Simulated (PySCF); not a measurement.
**CKS$_{2}$ (charge +1): density, localisation and related maps**

Input file:

```
{"job": {"kind": "inter", "xc": "wB97M-D3(BJ)", "basis": "def2-TZVPD", "pairs": false}, "charge": 1, "multiplicity": 1, "parts": [{"atoms": "0-2", "charge": 0, "multiplicity": 1}, {"atoms": "3-3", "charge": 1, "multiplicity": 1}]}
S     -1.629078     0.424548    -0.775187
C     -0.344187    -0.013672    -0.000105
S      0.917686    -0.461998     0.792637
K     -2.418616    -1.235061     2.097744
```

Command:

```sh
OMP_NUM_THREADS=1 python cluster_run.py task.json out
```

Geometry: PBE0-D3(BJ)/def2-SVPD.

These are results of wB97M-D3(BJ)/def2-TZVPD, SCF density, gas phase in PySCF 2.14.0, not measurements.

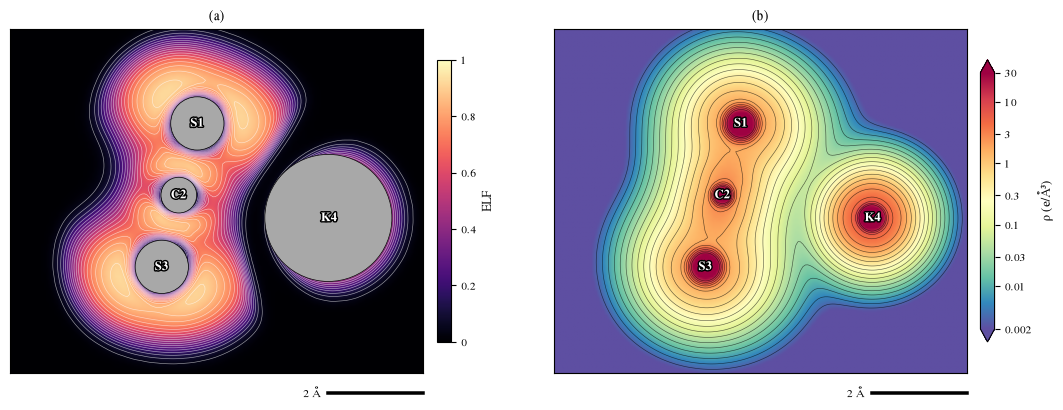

Figure 1. (a) electron localisation function; (b) total electron density on the molecular plane. Grey discs cover the atomic cores in the ELF map.

Q: What does the map show?

A: Atoms in the plane: S, C and K.
C–S (1.56 Å): ρ at the midpoint is about 1.8 e/Å³; the ELF peaks at about 0.90 between the atoms, as expected for a covalent bond.
C–K (3.19 Å): ρ is about 0.05 e/Å³ halfway; the ELF is about 0 at the midpoint.
K–S (3.41 Å): the density is about 0.07 e/Å³ at the midpoint; the ELF peaks at about 0.80 in the valence shell of S, 0.9 Å from its nucleus, and is about 0.10 at the midpoint (a largely ionic contact).
K–S (3.66 Å): ρ at the midpoint is about 0.05 e/Å³, with its minimum of 0.04 e/Å³ about 1.6 Å from K; the ELF is about 0.10 at the midpoint (a closed-shell, largely ionic contact).

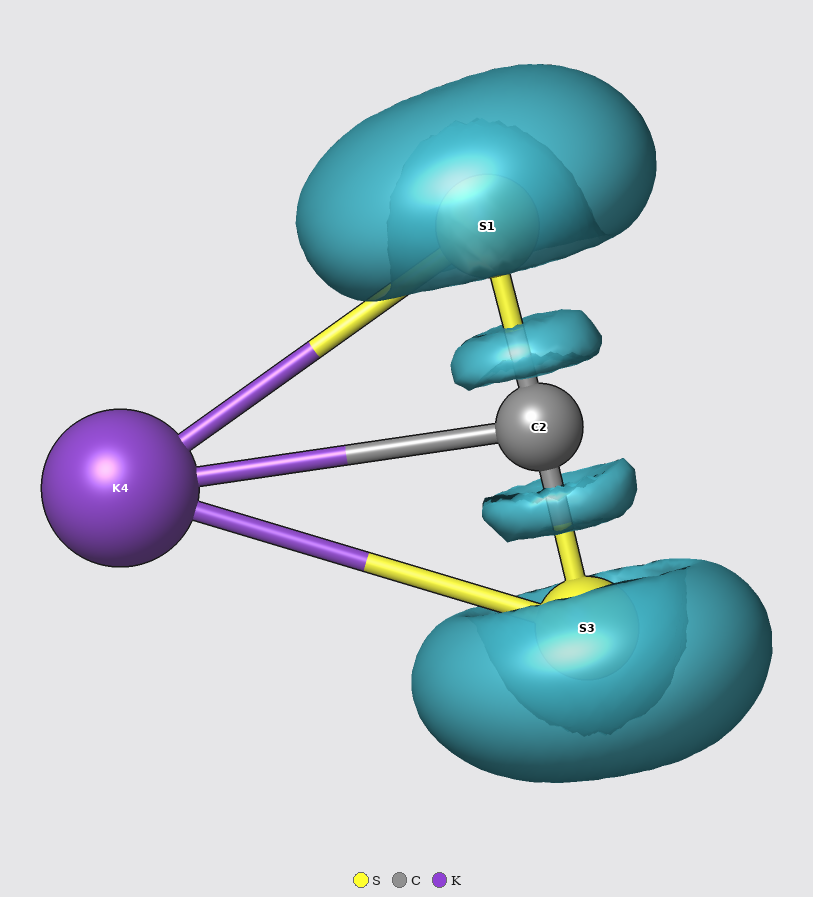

Figure 2. Isosurface of the electron localisation function at 0.8 (cyan), seen across its widest extent. Core shells and regions of very low density are left out.

Q: What do the ELF domains correspond to?

A: The ELF exceeds this value in two regions between bonded C–S atoms (shared pairs) and two regions wrapped around S (the valence shell of each).

The PySCF run behind this (4 atoms in its input) took 38 s on one thread of Arm Neoverse N1, with a peak memory of 0.6 GiB. The host was shared with other jobs, which can slow a run.
